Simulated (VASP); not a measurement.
# Where the states of chlorine lie on Al(100)

One chlorine atom for every 4 surface atoms of Al(100), relaxed over three sites of a slab four layers thick. Calculated in VASP with the RPBE functional (a plane-wave cutoff of 320 eV and 4 × 4 × 1 k-points). The lines show the states on the chlorine atom, the grey areas the mean over the Al atoms of the surface layer.

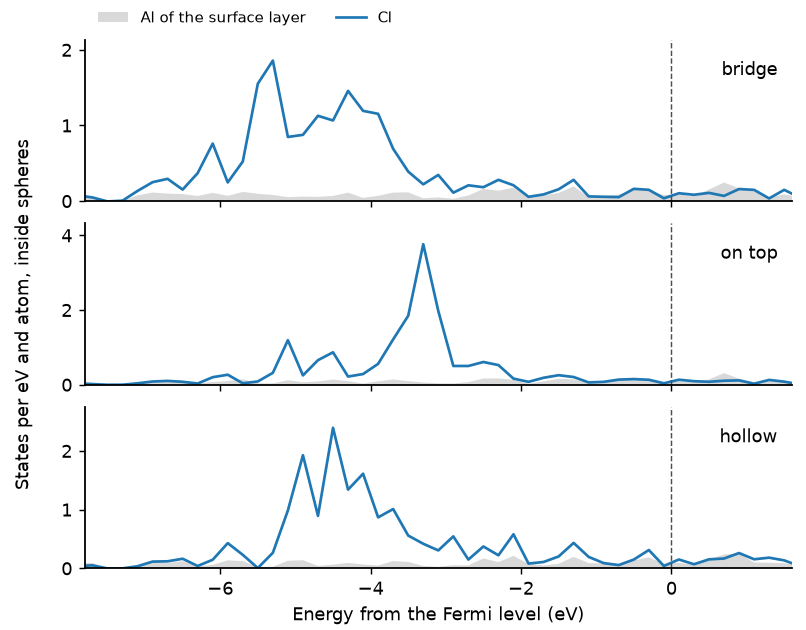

| site | energy above the lowest (eV) | shortest Cl–Al distance (Å) | centre of the Cl states from −8 to 0 eV (eV) |
| --- | --- | --- | --- |
| bridge | 0.00 | 2.42 | −4.5 |
| on top | 0.06 | 2.19 | −3.6 |
| hollow | 0.43 | 2.83 | −4.0 |

Of these sites the bridge site has the lowest energy, 0.06 eV below the next, on top. The centre of the chlorine states between −8 and 0 eV moves from −4.5 eV (bridge) to −3.6 eV (on top).

Wall times of the underlying runs (VASP, SCF, RPBE, Al16Cl, 17 atoms, k-mesh 4×4×1, cutoff 320 eV): 3 runs, 47 to 48 s each, on 4 MPI ranks of AMD EPYC 7R43 (Zen 3), shared host.
